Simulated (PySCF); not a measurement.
**Single-point calculation, with input and output: AlF$_{4}$**

AlF$_{4}$, multiplicity 2, computed with SCS-MP2/6-311+G**, UHF (PySCF 2.14.0).

The geometry comes from this level: PBE0-D4/def2-TZVPD.

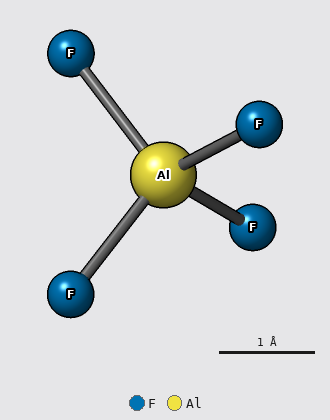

Figure 1. The structure as given in the input (ball-and-stick view, seen at a tilt). Sticks mark near contacts.

Summary

| quantity | value |
| --- | --- |
| outcome | converged |
| total energy | −640.732158 hartree |
| SCF energy | −639.848786 hartree |
| correlation energy | −0.883372 hartree |
| basis functions | 118 |
| ⟨S²⟩ | 0.814 |
| hardware | 1 thread of Arm Neoverse V1, 24 GiB of memory available, shared host |
| wall time | 16 s |
| peak memory | 0.43 GiB |

Input (input.py)
```python
from pyscf import gto, mp

mol = gto.Mole()
mol.atom = [
    ('F', (-0.101500, -0.294000, 1.660000)),
    ('Al', (-0.000000, 0.000000, 0.000000)),
    ('F', (-1.343000, 0.895800, -0.496200)),
    ('F', (0.034500, -1.469900, -0.831000)),
    ('F', (1.409900, 0.868100, -0.332800)),
]
mol.basis = '6-311+g**'
mol.max_memory = 1860
mol.spin = 1
mol.verbose = 3
mol.build()

myscf = mol.UHF()
myscf.conv_tol = 1e-10
myscf.kernel()
if not myscf.converged:
    myscf = myscf.newton().run(myscf.mo_coeff, myscf.mo_occ)

pt = mp.MP2(myscf, frozen=9).run()
energy = myscf.e_tot + 1.2 * pt.e_corr_os + pt.e_corr_ss / 3
print('E(%s) = %.9f' % ('SCS-MP2', energy))
```

Run as:
```bash
OMP_NUM_THREADS=1 python input.py
```

Log
```
WARN: HOMO -0.663583459391037 >= LUMO -0.663583459391037

converged SCF energy = -639.848785720806  <S^2> = 0.81442514  2S+1 = 2.0634196
E(UMP2) = -640.774732965505  E_corr = -0.925947244698982
E(SCS-UMP2) = -640.732157920774  E_corr = -0.883372199967853
E(SCS-MP2) = -640.732157921
```
